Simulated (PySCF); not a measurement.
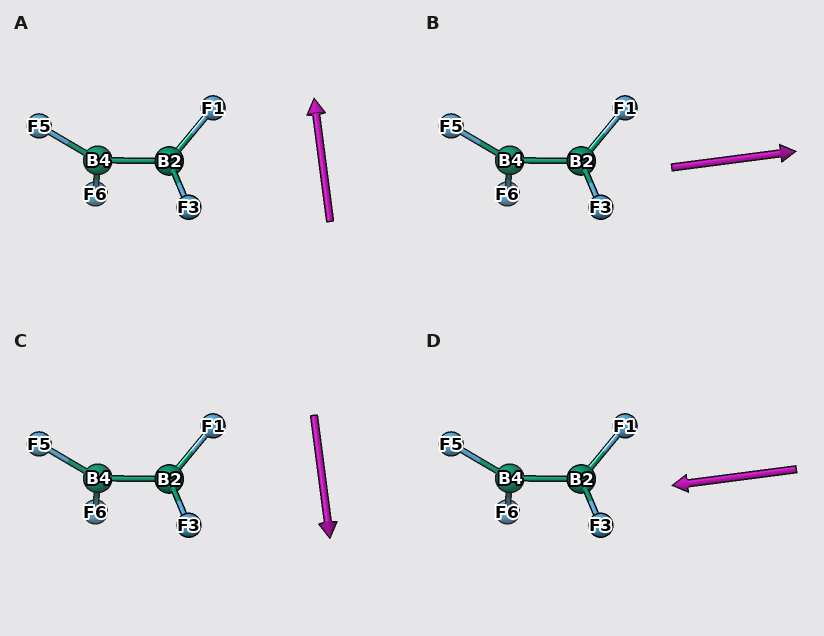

The same molecule four times, each with an arrow. Geometry: a frame of a GFN2-xTB molecular-dynamics simulation, not a minimum. Properties computed with PBE0/def2-SVPD, gas phase (PySCF 2.14.0).

Which arrow points along the dipole moment, from the negative to the positive end?

Answer. C. The dipole moment is 0.49 D; it points from the side of F5 to the side of F3 (the outermost atoms at the two ends).

The TDDFT PBE0/def2-SVPD run behind this (6 atoms in its input) took 19 s of wall time on one thread (processor not recorded).
